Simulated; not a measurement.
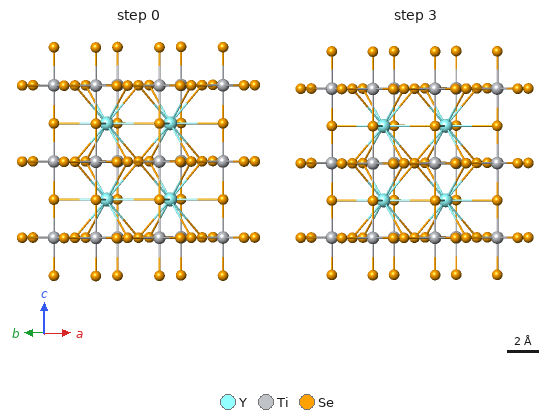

The structure of a crystal of YTiSe3 (a generated structure, set up in Pm-3m) (coarse preliminary run) before (left) and after (right) a relaxation, at one scale.

A ball-and-stick model of the cell of the calculation, repeated 2 × 1 × 2 with one cell outlined, seen from a free direction.

These are results of DFT PBE, scalar-relativistic, plane waves, PAW, not measurements.

Input
```yaml
crystal:
  lattice:
    - [5.03810843, 0.0, 0.0]
    - [0.0, 5.03810843, 0.0]
    - [0.0, 0.0, 5.03810843]
  atoms:
    - { symbol: "Y", position: [0.5, 0.5, 0.5] }
    - { symbol: Ti, position: [0.0, 0.0, 0.0], spin: 1.0 }
    - { symbol: Se, position: [0.5, 0.0, 0.0] }
    - { symbol: Se, position: [0.0, 0.5, 0.0] }
    - { symbol: Se, position: [0.0, 0.0, 0.5] }
basis:
  ecutwfc: 420
kpoints:
  mp_grid: { grid: [4, 4, 4] }
hamiltonian:
  xc: pbe
scf:
  occupations: { method: gaussian, width: 0.1 }
  lower_state_search: "off"
output:
  forces: true
  stress: true
  eigenvalues: true
  populations: true
magnetization:
  spin_polarized: true
relax:
  adjacent_minimum: "off"
  f_tol: 0.04
  max_steps: 70
  cell: { stress_tol: 0.4 }
```

Run as
```bash
dft run input.yaml --threads 1 --pin off --max-ram 2048MiB --backend cpu --events-out ev --progress --plain --runs-dir out
```

Question: What changed between the two?

Answer: No atom moves by more than 0.005 Å relative to the cell. The volume changes by −6.4 %, with a = b = c 5.038 → 4.928 Å (−2.2 %). Some distances before and after: Y1–Se3 3.562 → 3.485 Å, Ti2–Se3 2.519 → 2.464 Å. The space group stays Pm-3m (No. 221). After 2 accepted moves (3 points after the start) the energy has fallen by 0.113 eV per cell of the calculation. All forces vanish by symmetry, so only the cell relaxes. The pressure goes from −4.12 to −0.10 GPa. At 1 point the geometry stayed and the basis and grid were re-selected for the new cell (energy shift of 0.5 meV per cell of the calculation at most each time). The program noted that the starting moments weren't kept. The run may lie on a higher electronic state than the lowest, so the end point isn't shown to be the ground-state structure. Cost: 47 s on 1 thread of Arm Neoverse V2, on a shared host, peak memory 0.47 GiB.
